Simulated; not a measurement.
**Geometry relaxation of Sr$_{6}$Ca$_{2}$Ti$_{8}$O$_{24}$ (part 1 of 2)**

The run: geometry relaxation of Sr$_{6}$Ca$_{2}$Ti$_{8}$O$_{24}$ (40 atoms in the cell). Method and program: DFT, PBEsol, PAW, plane waves.

The structure was built on a prototype by a generator; it need not be a known phase.

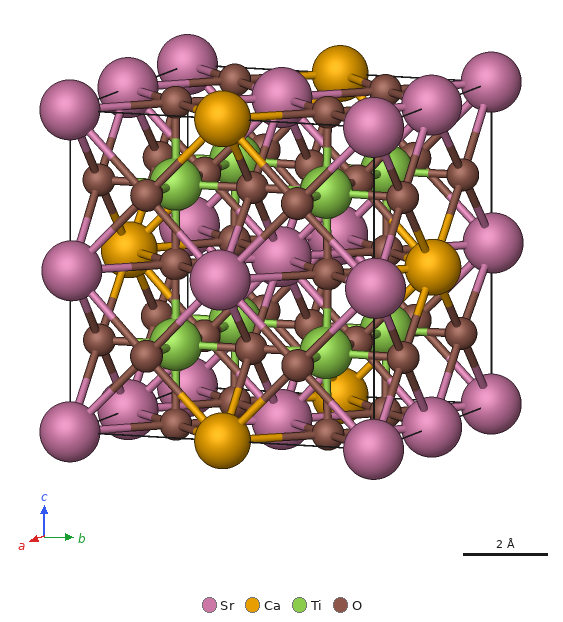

**Figure 1.** The structure as given in the input (ball-and-stick view of the cell of the calculation, seen slightly off an axis). An atom can appear more than once, as a periodic image.

Key numbers:

```tsv
quantity	value
outcome	converged
space group (tolerance 0.01 Å)	P1 (1) → Cc (9)
electrons treated	320
free energy	−57860.7543 eV
Fermi energy	10.911 eV
pressure	−0.03 GPa
largest force (length of the vector) at the end	0.016 eV/Å
final cell	a = 7.748 Å, b = 7.748 Å, c = 7.748 Å, α = 90.00°, β = 90.00°, γ = 90.00°
hardware	1 × NVIDIA H100 80GB HBM3, 4 threads of AMD EPYC, 45 GiB of memory available, shared host
wall time	13 s (CPU time 23 s)
peak memory	1.1 GiB
```

Remarks:

The k-point mesh is coarse for a cell of this size, so the results may not be converged.

The input:
```yaml
crystal:
  lattice:
    - [7.763781, 0.000000, 0.000000]
    - [0.000000, 7.763781, 0.000000]
    - [0.000000, 0.000000, 7.763781]
  atoms:
    - { symbol: Sr, position: [0.000695, 0.999051, 0.000369] }
    - { symbol: Sr, position: [0.997163, 0.004113, 0.500371] }
    - { symbol: Sr, position: [0.004988, 0.495427, 0.499470] }
    - { symbol: Sr, position: [0.503139, 0.997538, 0.999365] }
    - { symbol: Sr, position: [0.500872, 0.503507, 0.995780] }
    - { symbol: Sr, position: [0.498390, 0.500360, 0.500908] }
    - { symbol: Ca, position: [0.999849, 0.501401, 0.999800] }
    - { symbol: Ca, position: [0.504326, 0.002272, 0.496313] }
    - { symbol: Ti, position: [0.251302, 0.253227, 0.251717] }
    - { symbol: Ti, position: [0.250098, 0.254841, 0.752769] }
    - { symbol: Ti, position: [0.241607, 0.747932, 0.250726] }
    - { symbol: Ti, position: [0.249308, 0.751425, 0.746027] }
    - { symbol: Ti, position: [0.746805, 0.249179, 0.250345] }
    - { symbol: Ti, position: [0.754572, 0.252667, 0.749091] }
    - { symbol: Ti, position: [0.752544, 0.746813, 0.253070] }
    - { symbol: Ti, position: [0.750186, 0.746378, 0.750265] }
    - { symbol: O, position: [0.248516, 0.250679, 0.001126] }
    - { symbol: O, position: [0.247704, 0.249189, 0.501390] }
    - { symbol: O, position: [0.249727, 0.747190, 0.995863] }
    - { symbol: O, position: [0.248640, 0.751681, 0.497920] }
    - { symbol: O, position: [0.750244, 0.250869, 0.002591] }
    - { symbol: O, position: [0.749560, 0.249427, 0.500288] }
    - { symbol: O, position: [0.748623, 0.751312, 0.998645] }
    - { symbol: O, position: [0.748776, 0.751204, 0.496658] }
    - { symbol: O, position: [0.003783, 0.252353, 0.249236] }
    - { symbol: O, position: [0.999299, 0.251284, 0.748325] }
    - { symbol: O, position: [0.999942, 0.748797, 0.247058] }
    - { symbol: O, position: [0.001133, 0.748084, 0.750387] }
    - { symbol: O, position: [0.495039, 0.245590, 0.241020] }
    - { symbol: O, position: [0.500221, 0.249239, 0.747459] }
    - { symbol: O, position: [0.498492, 0.748647, 0.249085] }
    - { symbol: O, position: [0.496262, 0.751652, 0.750172] }
    - { symbol: O, position: [0.254133, 0.997756, 0.255150] }
    - { symbol: O, position: [0.247227, 0.001201, 0.746895] }
    - { symbol: O, position: [0.245399, 0.499501, 0.251757] }
    - { symbol: O, position: [0.245952, 0.500216, 0.747709] }
    - { symbol: O, position: [0.752110, 0.000145, 0.250561] }
    - { symbol: O, position: [0.748270, 0.997038, 0.747102] }
    - { symbol: O, position: [0.742945, 0.496264, 0.249855] }
    - { symbol: O, position: [0.748105, 0.502123, 0.750921] }
  symmetry: { detect: false }
kpoints:
  mp_grid: { grid: [1, 1, 1], shift: [0.25, 0.25, 0.25] }
hamiltonian:
  xc: pbesol
scf:
  occupations: { method: fermi_dirac, width: 0.01 }
relax:
  f_tol: 0.03
  max_steps: 80
  escape_saddle: false
  adjacent_minimum: "off"
  cell: { fix: [shape] }
output:
  forces: true
  eigenvalues: true
  populations: true
  write_density: true
  write_potential: true
  elf: true
  volumetric_format: npy
```

Command:
```bash
dft run in.yaml --threads 4 --pin off --max-ram 42750MiB --runs-dir r --events-out ev --progress --plain --backend cuda --devices 0, --max-vram 37GiB
```

Log:
```
Pseudopotentials: kind: paw
Functional definition: PBEsol
  exchange = pbesol_x
  correlation = pbesol_c
Crystal: 40 atoms, lattice volume = 467.972 Å³
Basis set: ecut = 420 eV, 9093 PW (Γ), exchange–correlation on 108×108×108 points (8 copies of the dense FFT grid, shifted against one another)
Bands: 200, of which v1, the nominal top of the filled ones, is band 160 counted from 1 (159 counted from 0)
Symmetry: 1 space group operations
k-points: 1
Non-local potential: Sr, projectors of the file, l = 0: 3, l = 1: 2, l = 2: 2
Non-local potential: Ca, projectors of the file, l = 0: 3, l = 1: 2, l = 2: 2
Non-local potential: Ti, projectors of the file, l = 0: 3, l = 1: 2, l = 2: 3, l = 3: 1
Non-local potential: O, projectors of the file, l = 0: 2, l = 1: 2, l = 2: 1
PAW form: soft (Blöchl's): semilocal exchange-correlation on the pseudo side does not see the compensation charge
PAW frozen core: Sr, regenerated for the run's functional, and the local potential with it (the file was generated under x = pbe(κ = 0.804, μ = 0.2195149727645171), c = pbe(β = 0.06672455060314922))
PAW frozen core: Ca, regenerated for the run's functional, and the local potential with it (the file was generated under x = pbe(κ = 0.804, μ = 0.2195149727645171), c = pbe(β = 0.06672455060314922))
PAW frozen core: Ti, regenerated for the run's functional, and the local potential with it (the file was generated under x = pbe(κ = 0.804, μ = 0.2195149727645171), c = pbe(β = 0.06672455060314922))
PAW frozen core: O, regenerated for the run's functional, and the local potential with it (the file was generated under x = pbe(κ = 0.804, μ = 0.2195149727645171), c = pbe(β = 0.06672455060314922))
PAW one-centre angular grid: Sr, 110 points (default); XC on 64 Gauss nodes
PAW one-centre angular grid: Ca, 110 points (default); XC on 64 Gauss nodes
PAW one-centre angular grid: Ti, 590 points (default); XC on 64 Gauss nodes
PAW one-centre angular grid: O, 110 points (default); XC on 64 Gauss nodes
Initial density: superposition of atomic densities (neutral atoms: chi_scale 0, normalization atom), corrected by the library's trained network
Initial wavefunctions: pseudopotential atomic-orbital guess
Functional: x = pbesol(κ = 0.804, μ = 0.12345679012345678), c = pbesol(β = 0.046)
SCF iter   1: F=—  HF=-57860.312889 eV  |F-HF|=—  |Δ(HF+E_count)|=         —  Δρ=1.75e-2  dr2=1.22e0  ethr=1.77e-3  ⟨swp⟩=7.0  Hψ=887  notcnv=0  defer=11
preconditioner: auto → Resta (q_TF=auto, 2.561 Å⁻¹)  ε∞=5.6  [insulator: Δε(μ)=2.381 eV  Ē_g=12.356 eV  σ=0.010 eV  W_gap=1.00  n_scr=146 (ndim 8)  ℏωp=26.6 eV  f_vac=0.000  D(μ)=0.00/eV (n_scr^D=0)  ε∞_Penn≈5.6]
SCF iter   2: F=—  HF=-57860.063808 eV  |F-HF|=—  |Δ(HF+E_count)|=   2.49e-1  Δρ=4.35e-3  dr2=9.81e-2  ethr=3.81e-4  ⟨swp⟩=2.0  Hψ=308  notcnv=0  defer=34
SCF iter   3: F=—  HF=-57860.048524 eV  |F-HF|=—  |Δ(HF+E_count)|=   1.53e-2  Δρ=1.29e-3  dr2=7.57e-3  ethr=3.07e-5  ⟨swp⟩=2.0  Hψ=244  notcnv=0  defer=34
SCF iter   4: F=—  HF=-57860.048247 eV  |F-HF|=—  |Δ(HF+E_count)|=   2.77e-4  Δρ=1.56e-4  dr2=8.91e-5  ethr=2.36e-6  ⟨swp⟩=2.0  Hψ=244  notcnv=0  defer=34
SCF iter   5: F=—  HF=-57860.046926 eV  |F-HF|=—  |Δ(HF+E_count)|=   1.32e-3  Δρ=3.95e-5  dr2=7.12e-6  ethr=2.79e-8  ⟨swp⟩=2.0  Hψ=314  notcnv=0  defer=34
SCF iter   6: F=—  HF=-57860.046929 eV  |F-HF|=—  |Δ(HF+E_count)|=   3.38e-6  Δρ=1.47e-5  dr2=1.03e-6  ethr=2.23e-9  ⟨swp⟩=2.0  Hψ=286  notcnv=0  defer=34
SCF iter   7: F=-57860.046929 eV  HF=-57860.046929 eV  |F-HF|=3.39e-8  |Δ(HF+E_count)|=   7.80e-8  Δρ=4.37e-6  dr2=9.57e-8  ethr=3.13e-11  ⟨swp⟩=20.0  Hψ=1843  notcnv=0
SCF 1 converged in 7 iterations: F = -57860.046929 eV  dr2 = 9.57e-8
  greatest PAW one-centre occupation: 0.999 electrons in one spin orbital (limit 2), on the Ti atom at site 11 (counted from 0), in its partial waves of l = 0
relax step   1: F+E_penalty+E_count = -57860.04692925 eV  Δ(F+E_penalty+E_count) = +0.000e0 eV  max|allowed force component| = 1.603e0 eV/Å  Δτ_max = 0.0000 Å  P = -0.223 GPa  Ω = 467.972 Å³  fix = [alpha, beta, gamma, b/a, c/a]  reactions: b/a -0.031, c/a -0.093 GPa; alpha +0.709, beta +0.755, gamma +0.734 GPa/rad  (7 SCF iters, dr2 threshold 1.00e-7 eV, accepted)
Crystal: 40 atoms, lattice volume = 467.145 Å³
Initial density: handed on by an earlier stage of this run
Initial wavefunctions: those handed on with the density
iter 1 solved again at ethr=1.35e-4 eV; its pass at ethr=3.10e-3 eV (dr2=4.32e-1 eV) is discarded
SCF iter   1: F=—  HF=-57860.319466 eV  |F-HF|=—  |Δ(HF+E_count)|=         —  Δρ=7.62e-3  dr2=4.45e-1  ethr=1.35e-4  ⟨swp⟩=8.0  Hψ=852  notcnv=0
preconditioner: auto → Resta (q_TF=auto, 2.562 Å⁻¹)  ε∞=5.6  [insulator: Δε(μ)=2.442 eV  Ē_g=12.460 eV  σ=0.010 eV  W_gap=1.00  n_scr=146 (ndim 8)  ℏωp=26.6 eV  f_vac=0.000  D(μ)=0.00/eV (n_scr^D=0)  ε∞_Penn≈5.6]
SCF iter   2: F=—  HF=-57860.230275 eV  |F-HF|=—  |Δ(HF+E_count)|=   8.92e-2  Δρ=3.59e-3  dr2=1.23e-1  ethr=1.35e-4  ⟨swp⟩=4.0  Hψ=376  notcnv=0
SCF iter   3: F=—  HF=-57860.195700 eV  |F-HF|=—  |Δ(HF+E_count)|=   3.46e-2  Δρ=8.36e-4  dr2=6.32e-3  ethr=3.84e-5  ⟨swp⟩=7.0  Hψ=394  notcnv=0
SCF iter   4: F=—  HF=-57860.192775 eV  |F-HF|=—  |Δ(HF+E_count)|=   2.93e-3  Δρ=3.16e-4  dr2=5.51e-4  ethr=1.97e-6  ⟨swp⟩=5.0  Hψ=385  notcnv=0
SCF iter   5: F=—  HF=-57860.192549 eV  |F-HF|=—  |Δ(HF+E_count)|=   2.25e-4  Δρ=8.73e-5  dr2=4.04e-5  ethr=1.72e-7  ⟨swp⟩=2.0  Hψ=320  notcnv=0
SCF iter   6: F=-57860.192552 eV  HF=-57860.192553 eV  |F-HF|=5.94e-7  |Δ(HF+E_count)|=   3.25e-6  Δρ=2.67e-5  dr2=3.37e-6  ethr=1.25e-9  ⟨swp⟩=18.0  Hψ=2165  notcnv=0
SCF 2 converged in 6 iterations: F = -57860.192552 eV  dr2 = 3.37e-6
  greatest PAW one-centre occupation: 0.999 electrons in one spin orbital (limit 2), on the Ti atom at site 13 (counted from 0), in its partial waves of l = 0
relax step   2: F+E_penalty+E_count = -57860.19255208 eV  Δ(F+E_penalty+E_count) = -1.456e-1 eV  max|allowed force component| = 6.086e-1 eV/Å  Δτ_max = 0.1047 Å  P = +0.030 GPa  Ω = 467.145 Å³  energy of the carried Pulay correction = +3.214e-3 eV  fix = [alpha, beta, gamma, b/a, c/a]  reactions: b/a -0.045, c/a -0.001 GPa; alpha +0.706, beta +0.722, gamma +0.708 GPa/rad  (6 SCF iters, dr2 thresho
Crystal: 40 atoms, lattice volume = 466.866 Å³
iter 1 solved again at ethr=4.37e-5 eV; its pass at ethr=3.10e-3 eV (dr2=1.40e-1 eV) is discarded
SCF iter   1: F=—  HF=-57860.349910 eV  |F-HF|=—  |Δ(HF+E_count)|=         —  Δρ=3.89e-3  dr2=1.48e-1  ethr=4.37e-5  ⟨swp⟩=8.0  Hψ=807  notcnv=0
preconditioner: auto → Resta (q_TF=auto, 2.562 Å⁻¹)  ε∞=5.6  [insulator: Δε(μ)=2.621 eV  Ē_g=12.465 eV  σ=0.010 eV  W_gap=1.00  n_scr=146 (ndim 8)  ℏωp=26.6 eV  f_vac=0.000  D(μ)=0.00/eV (n_scr^D=0)  ε∞_Penn≈5.6]
relax step   3: F+E_penalty+E_count = -57860.30930792 eV  Δ(F+E_penalty+E_count) = -1.168e-1 eV  max|allowed force component| = 3.921e-1 eV/Å  Δτ_max = 0.0550 Å  P = +0.049 GPa  Ω = 466.866 Å³  energy of the carried Pulay correction = +4.299e-3 eV  fix = [alpha, beta, gamma, b/a, c/a]  reactions: b/a -0.032, c/a +0.003 GPa; alpha +0.707, beta +0.719, gamma +0.713 GPa/rad  (6 SCF iters, dr2 thresho
Crystal: 40 atoms, lattice volume = 466.773 Å³
preconditioner: auto → Resta (q_TF=auto, 2.562 Å⁻¹)  ε∞=5.6  [insulator: Δε(μ)=2.628 eV  Ē_g=12.464 eV  σ=0.010 eV  W_gap=1.00  n_scr=146 (ndim 8)  ℏωp=26.6 eV  f_vac=0.000  D(μ)=0.00/eV (n_scr^D=0)  ε∞_Penn≈5.6]
relax step   4: F+E_penalty+E_count = -57860.33375779 eV  Δ(F+E_penalty+E_count) = -2.445e-2 eV  max|allowed force component| = 2.042e-1 eV/Å  Δτ_max = 0.0170 Å  P = +0.053 GPa  Ω = 466.773 Å³  energy of the carried Pulay correction = +4.661e-3 eV  fix = [alpha, beta, gamma, b/a, c/a]  reactions: b/a -0.028, c/a +0.010 GPa; alpha +0.707, beta +0.713, gamma +0.712 GPa/rad  (6 SCF iters, dr2 thresho
Crystal: 40 atoms, lattice volume = 466.879 Å³
preconditioner: auto → Resta (q_TF=auto, 2.562 Å⁻¹)  ε∞=5.6  [insulator: Δε(μ)=2.631 eV  Ē_g=12.461 eV  σ=0.010 eV  W_gap=1.00  n_scr=146 (ndim 8)  ℏωp=26.6 eV  f_vac=0.000  D(μ)=0.00/eV (n_scr^D=0)  ε∞_Penn≈5.6]
relax step   5: F+E_penalty+E_count = -57860.34028881 eV  Δ(F+E_penalty+E_count) = -6.531e-3 eV  max|allowed force component| = 1.120e-1 eV/Å  Δτ_max = 0.0106 Å  P = -0.003 GPa  Ω = 466.879 Å³  energy of the carried Pulay correction = +4.248e-3 eV  fix = [alpha, beta, gamma, b/a, c/a]  reactions: b/a -0.025, c/a +0.009 GPa; alpha +0.707, beta +0.708, gamma +0.710 GPa/rad  (6 SCF iters, dr2 thresho
Crystal: 40 atoms, lattice volume = 466.856 Å³
preconditioner: auto → Resta (q_TF=auto, 2.562 Å⁻¹)  ε∞=5.6  [insulator: Δε(μ)=2.632 eV  Ē_g=12.461 eV  σ=0.010 eV  W_gap=1.00  n_scr=146 (ndim 8)  ℏωp=26.6 eV  f_vac=0.000  D(μ)=0.00/eV (n_scr^D=0)  ε∞_Penn≈5.6]
relax step   6: F+E_penalty+E_count = -57860.34382815 eV  Δ(F+E_penalty+E_count) = -3.539e-3 eV  max|allowed force component| = 8.200e-2 eV/Å  Δτ_max = 0.0093 Å  P = +0.002 GPa  Ω = 466.856 Å³  energy of the carried Pulay correction = +4.339e-3 eV  fix = [alpha, beta, gamma, b/a, c/a]  reactions: b/a -0.027, c/a +0.008 GPa; alpha +0.707, beta +0.707, gamma +0.709 GPa/rad  (6 SCF iters, dr2 thresho
Crystal: 40 atoms, lattice volume = 466.811 Å³
preconditioner: auto → Resta (q_TF=auto, 2.562 Å⁻¹)  ε∞=5.6  [insulator: Δε(μ)=2.636 eV  Ē_g=12.462 eV  σ=0.010 eV  W_gap=1.00  n_scr=146 (ndim 8)  ℏωp=26.6 eV  f_vac=0.000  D(μ)=0.00/eV (n_scr^D=0)  ε∞_Penn≈5.6]
relax step   7: F+E_penalty+E_count = -57860.35247856 eV  Δ(F+E_penalty+E_count) = -8.650e-3 eV  max|allowed force component| = 4.781e-2 eV/Å  Δτ_max = 0.0201 Å  P = +0.017 GPa  Ω = 466.811 Å³  energy of the carried Pulay correction = +4.514e-3 eV  fix = [alpha, beta, gamma, b/a, c/a]  reactions: b/a -0.035, c/a -0.002 GPa; alpha +0.702, beta +0.702, gamma +0.707 GPa/rad  (6 SCF iters, dr2 thresho
Crystal: 40 atoms, lattice volume = 466.833 Å³
preconditioner: auto → Resta (q_TF=auto, 2.562 Å⁻¹)  ε∞=5.6  [insulator: Δε(μ)=2.642 eV  Ē_g=12.461 eV  σ=0.010 eV  W_gap=1.00  n_scr=146 (ndim 8)  ℏωp=26.6 eV  f_vac=0.000  D(μ)=0.00/eV (n_scr^D=0)  ε∞_Penn≈5.6]
relax step   8: F+E_penalty+E_count = -57860.36344503 eV  Δ(F+E_penalty+E_count) = -1.097e-2 eV  max|allowed force component| = 7.188e-2 eV/Å  Δτ_max = 0.0208 Å  P = +0.007 GPa  Ω = 466.833 Å³  energy of the carried Pulay correction = +4.428e-3 eV  fix = [alpha, beta, gamma, b/a, c/a]  reactions: b/a -0.046, c/a -0.012 GPa; alpha +0.694, beta +0.693, gamma +0.701 GPa/rad  (6 SCF iters, dr2 thresho
Crystal: 40 atoms, lattice volume = 466.877 Å³
preconditioner: auto → Resta (q_TF=auto, 2.562 Å⁻¹)  ε∞=5.6  [insulator: Δε(μ)=2.657 eV  Ē_g=12.461 eV  σ=0.010 eV  W_gap=1.00  n_scr=146 (ndim 8)  ℏωp=26.6 eV  f_vac=0.000  D(μ)=0.00/eV (n_scr^D=0)  ε∞_Penn≈5.6]
relax step   9: F+E_penalty+E_count = -57860.38591746 eV  Δ(F+E_penalty+E_count) = -2.247e-2 eV  max|allowed force component| = 1.121e-1 eV/Å  Δτ_max = 0.0292 Å  P = -0.008 GPa  Ω = 466.877 Å³  energy of the carried Pulay correction = +4.256e-3 eV  fix = [alpha, beta, gamma, b/a, c/a]  reactions: b/a -0.051, c/a -0.035 GPa; alpha +0.675, beta +0.672, gamma +0.689 GPa/rad  (6 SCF iters, dr2 thresho
Crystal: 40 atoms, lattice volume = 466.774 Å³
preconditioner: auto → Resta (q_TF=auto, 2.562 Å⁻¹)  ε∞=5.6  [insulator: Δε(μ)=2.737 eV  Ē_g=12.473 eV  σ=0.010 eV  W_gap=1.00  n_scr=146 (ndim 8)  ℏωp=26.6 eV  f_vac=0.000  D(μ)=0.00/eV (n_scr^D=0)  ε∞_Penn≈5.6]
relax step  10: F+E_penalty+E_count = -57860.40049043 eV  Δ(F+E_penalty+E_count) = -1.457e-2 eV  max|allowed force component| = 3.608e-1 eV/Å  Δτ_max = 0.1444 Å  P = +0.361 GPa  Ω = 466.774 Å³  energy of the carried Pulay correction = +4.655e-3 eV  fix = [alpha, beta, gamma, b/a, c/a]  reactions: b/a -0.118, c/a -0.169 GPa; alpha +0.474, beta +0.487, gamma +0.566 GPa/rad  (7 SCF iters, dr2 thresho
Crystal: 40 atoms, lattice volume = 467.497 Å³
preconditioner: auto → Resta (q_TF=auto, 2.561 Å⁻¹)  ε∞=5.6  [insulator: Δε(μ)=2.709 eV  Ē_g=12.459 eV  σ=0.010 eV  W_gap=1.00  n_scr=146 (ndim 8)  ℏωp=26.6 eV  f_vac=0.000  D(μ)=0.00/eV (n_scr^D=0)  ε∞_Penn≈5.6]
relax step  11: F+E_penalty+E_count = -57860.44138660 eV  Δ(F+E_penalty+E_count) = -4.090e-2 eV  max|allowed force component| = 3.138e-1 eV/Å  Δτ_max = 0.0622 Å  P = -0.166 GPa  Ω = 467.497 Å³  energy of the carried Pulay correction = +1.843e-3 eV  fix = [alpha, beta, gamma, b/a, c/a]  reactions: b/a -0.059, c/a -0.133 GPa; alpha +0.567, beta +0.559, gamma +0.624 GPa/rad  (6 SCF iters, dr2 thresho
Crystal: 40 atoms, lattice volume = 465.786 Å³
Basis set: ecut = 420 eV, 9045 PW (Γ), exchange–correlation on 108×108×108 points (8 copies of the dense FFT grid, shifted against one another)
preconditioner: auto → Resta (q_TF=auto, 2.563 Å⁻¹)  ε∞=5.6  [insulator: Δε(μ)=2.888 eV  Ē_g=12.424 eV  σ=0.010 eV  W_gap=1.00  n_scr=122 (ndim 8)  ℏωp=26.7 eV  f_vac=0.000  D(μ)=0.00/eV (n_scr^D=0)  ε∞_Penn≈5.6]
relax step  12: F+E_penalty+E_count = -57860.68982730 eV  Δ(F+E_penalty+E_count) = -2.484e-1 eV  max|allowed force component| = 3.456e-1 eV/Å  Δτ_max = 0.2000 Å  P = -0.211 GPa  Ω = 465.786 Å³  energy of the carried Pulay correction = +8.507e-3 eV  fix = [alpha, beta, gamma, b/a, c/a]  reactions: b/a +0.553, c/a -0.459 GPa; alpha +0.593, beta +0.476, gamma +0.766 GPa/rad  (6 SCF iters, dr2 thresho
Crystal: 40 atoms, lattice volume = 465.834 Å³
preconditioner: auto → Resta (q_TF=auto, 2.563 Å⁻¹)  ε∞=5.6  [insulator: Δε(μ)=2.955 eV  Ē_g=12.391 eV  σ=0.010 eV  W_gap=1.00  n_scr=122 (ndim 8)  ℏωp=26.7 eV  f_vac=0.000  D(μ)=0.00/eV (n_scr^D=0)  ε∞_Penn≈5.6]
relax step  13: F+E_penalty+E_count = -57860.75853677 eV  Δ(F+E_penalty+E_count) = -6.871e-2 eV  max|allowed force component| = 3.774e-2 eV/Å  Δτ_max = 0.1151 Å  P = -0.031 GPa  Ω = 465.834 Å³  energy of the carried Pulay correction = +8.317e-3 eV  fix = [alpha, beta, gamma, b/a, c/a]  reactions: b/a +0.217, c/a -0.098 GPa; alpha +0.561, beta +0.398, gamma +0.590 GPa/rad  (6 SCF iters, dr2 thresho
Crystal: 40 atoms, lattice volume = 463.927 Å³
preconditioner: auto → Resta (q_TF=auto, 2.565 Å⁻¹)  ε∞=5.6  [insulator: Δε(μ)=2.909 eV  Ē_g=12.403 eV  σ=0.010 eV  W_gap=1.00  n_scr=122 (ndim 8)  ℏωp=26.7 eV  f_vac=0.000  D(μ)=0.00/eV (n_scr^D=0)  ε∞_Penn≈5.6]
relax step  14: F+E_penalty+E_count = -57860.76977698 eV  Δ(F+E_penalty+E_count) = -1.124e-2 eV  max|allowed force component| = 3.797e-2 eV/Å  Δτ_max = 0.1077 Å  P = +0.232 GPa  Ω = 463.927 Å³  energy of the carried Pulay correction = +1.577e-2 eV  fix = [alpha, beta, gamma, b/a, c/a]  reactions: b/a +0.241, c/a -0.106 GPa; alpha +0.557, beta +0.506, gamma +0.549 GPa/rad  (7 SCF iters, dr2 thresho
Crystal: 40 atoms, lattice volume = 465.747 Å³
preconditioner: auto → Resta (q_TF=auto, 2.563 Å⁻¹)  ε∞=5.7  [insulator: Δε(μ)=2.919 eV  Ē_g=12.352 eV  σ=0.010 eV  W_gap=1.00  n_scr=122 (ndim 8)  ℏωp=26.7 eV  f_vac=0.000  D(μ)=0.00/eV (n_scr^D=0)  ε∞_Penn≈5.7]
relax step  15: F+E_penalty+E_count = -57860.76486737 eV  Δ(F+E_penalty+E_count) = +4.910e-3 eV  max|allowed force component| = 5.261e-2 eV/Å  Δτ_max = 0.0363 Å  P = -0.367 GPa  Ω = 465.747 Å³  energy of the carried Pulay correction = +8.659e-3 eV  fix = [alpha, beta, gamma, b/a, c/a]  reactions: b/a +0.306, c/a -0.135 GPa; alpha +0.551, beta +0.433, gamma +0.552 GPa/rad  (6 SCF iters, dr2 thresho
```
